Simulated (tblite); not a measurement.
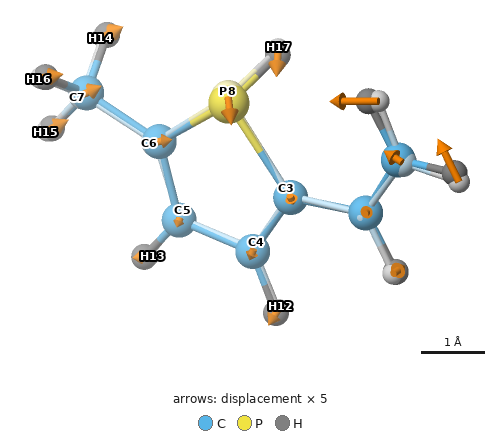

This is a relaxation of C7H9P. The starting structure is drawn faded, the final one solid; orange arrows show the displacements, 5 times their true length. The two geometries are superimposed by the best rigid fit.

The picture is a ball-and-stick view, seen at a tilt.

These are results of GFN2-xTB geometry optimisation, gas phase in tblite 0.8.0, not measurements. 

> Describe the change and its energy.

An H atom moves most after the best rigid fit: 0.18 Å. By element the largest moves are H 0.18 Å, P 0.10 Å, C 0.08 Å. Some distances before and after: C–P 1.868 → 1.823 Å, C–H 1.097 → 1.076 Å, C–C 1.331 → 1.350 Å, H–P 1.415 → 1.398 Å. Bond angles that change, for instance: C–C–H 123.7° → 120.8°, C–P–H 98.5° → 95.7°, C–C–H 117.9° → 120.4°. Over 44 geometry steps the energy falls by 2.56 kcal/mol.
